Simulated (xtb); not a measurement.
**GFN1-xTB run of CH8AlAs (SMILES C[AsH2+][AlH3-])**

Aim: the electronic atomisation energy of CH8AlAs at GFN1-xTB, from 5 runs. 

The calculation is run with xtb 6.7.1.

2 further runs of the same task are left out: 2 set aside as unsound or not needed.

## Step 1: The system as given

CH8AlAs: 11 atoms, total charge 0, spin state singlet. As SMILES, `C[AsH2+][AlH3-]`. The shape comes from GFN2-xTB, which is rough for such elements, and wasn't checked as a minimum.

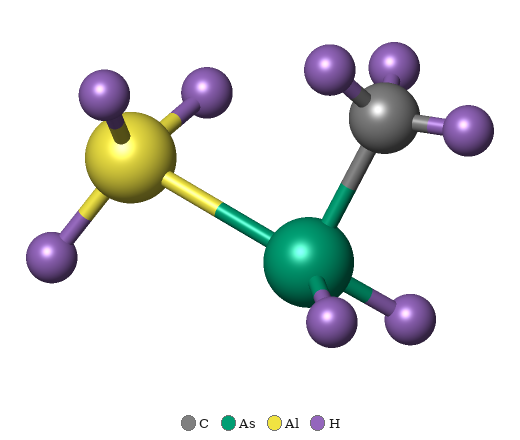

The structure, seen from a chosen angle (carbon grey, arsenic teal, aluminium yellow, hydrogen purple).

## Step 2: Energy and gradient at GFN1-xTB

Contents of struc.xyz:

```xyz
11
CH8AlAs
C     -0.83941     1.12132    -0.40345
As    -0.39692    -0.76101    -0.69057
Al     1.45521    -0.72902     1.15384
H      0.05147     1.72412    -0.58909
H     -1.12409     1.25895     0.64134
H     -1.64887     1.46541    -1.04700
H     -0.37733    -0.71735    -2.18897
H     -1.80463    -1.27897    -0.70361
H      0.42190    -0.29525     2.26022
H      2.25897     0.40349     0.41315
H      2.00369    -2.19168     1.15414
```

Started as:

```
xtb struc.xyz --chrg 0 --grad --gfn 1 --json > struc.out 2> xtb.err
```

What it wrote:

```text
* xtb version 6.7.1
[...]
          :  # basis functions                  40          :
[...]
          :  # electrons                        20          :
[...]
          :  Hamiltonian                  GFN1-xTB          :
[...]
          :  net charge                          0          :
          :  unpaired electrons                  0          :
[...]
   *** convergence criteria satisfied after 11 iterations ***
[...]
         ::                     SUMMARY                     ::
         :::::::::::::::::::::::::::::::::::::::::::::::::::::
         :: total energy             -10.069302956385 Eh    ::
         :: gradient norm              0.015812461305 Eh/a0 ::
         :: HOMO-LUMO gap              5.635656482070 eV    ::
         ::.................................................::
         :: SCC energy               -10.144713890240 Eh    ::
         :: -> electrostatic           0.014265314190 Eh    ::
         :: repulsion energy           0.078934577157 Eh    ::
         :: dispersion energy         -0.003523643302 Eh    ::
         :: halogen bond corr.         0.000000000000 Eh    ::
         :: add. restraining           0.000000000000 Eh    ::
         :: total charge              -0.000000000000 e     ::
         :::::::::::::::::::::::::::::::::::::::::::::::::::::
[...]
        10        2.0000           -0.4297889             -11.6952 (HOMO)
        11                         -0.2226823              -6.0595 (LUMO)
[...]
          | TOTAL ENERGY              -10.069302956385 Eh   |
          | GRADIENT NORM               0.015812461305 Eh/α |
          | HOMO-LUMO GAP               5.635656482070 eV   |
           -------------------------------------------------
[...]
```

Standard error:

```text
normal termination of xtb
```

Run time: 0.042 s. Hardware: 1 thread of Intel Xeon Platinum 8259CL at 2.50GHz (Skylake/Cascade Lake), shared host.

## Step 3: The Al atom: a single-point energy at GFN1-xTB

Contents of in.coord:

```
$coord angs
     0.0000000     0.0000000     0.0000000  Al
$end
```

Run the same way, it converges to -1.07760 Eh (log not shown).

## Step 4: The As atom: a single-point energy at GFN1-xTB

Contents of .CHRG:

```
0
```

Contents of .UHF:

```
3
```

Contents of coord:

```
$coord angs
     0.0000000     0.0000000     0.0000000  As
$end
```

Run the same way, it converges to -2.19940 Eh (log not shown).

## Step 5: The C atom: the energy at GFN1-xTB

Contents of xcontrol:

```
$chrg 0
$spin 2
$end
```

Contents of mol.coord:

```
$coord
      0.000000000000      0.000000000000      0.000000000000  c
$end
```

Run the same way, it converges to -1.73932 Eh (log not shown).

## Step 6: The H atom: the energy at GFN1-xTB

Contents of xtb.inp:

```
$chrg 0
$spin 1
$end
```

Contents of struc.tmol:

```
$coord
      0.000000000000      0.000000000000      0.000000000000  h
$end
```

Run the same way, it converges to -0.40143 Eh (log not shown).

## Step 7: What came out

Level: GFN1-xTB.

| quantity | value |
| --- | --- |
| molecule: total energy | -10.06930 Eh |
| molecule: dipole moment | 3.56 D |
| molecule: HOMO energy | -11.70 eV |
| molecule: LUMO energy | -6.06 eV |
| molecule: HOMO–LUMO gap | 5.64 eV |
| molecule: dispersion energy | -9.25 kJ/mol |
| molecule: largest force on an atom | 0.395 eV/Å |
| Al atom: total energy | -1.07760 Eh |
| Al atom: dipole moment | 0.00 D |
| Al atom: HOMO energy (partly filled) | -3.44 eV |
| Al atom: LUMO energy | -3.44 eV |
| As atom: total energy | -2.19940 Eh |
| As atom: dipole moment | 0.00 D |
| As atom: HOMO energy (partly filled) | -8.27 eV |
| As atom: LUMO energy | -1.25 eV |
| C atom: total energy | -1.73932 Eh |
| C atom: dipole moment | 0.00 D |
| C atom: HOMO energy (partly filled) | -10.05 eV |
| C atom: LUMO energy | -10.05 eV |
| H atom: total energy | -0.40143 Eh |
| H atom: dipole moment | 0.00 D |
| H atom: HOMO energy (partly filled) | -10.92 eV |
| electronic atomisation energy | 50.111 eV |

The method runs without spin polarisation, so open shells lack the exchange term that lowers high spin: such energies come out too high. The largest force (molecule) is 0.40 eV/Å: the shape isn't a stationary point for this species at this level. Taking the molecule apart into free atoms costs 50.11 eV (4835 kJ/mol), before zero-point energy and without spin-orbit coupling. Tight-binding and semi-empirical models aren't fitted to free atoms, so this value can be far from the true one.
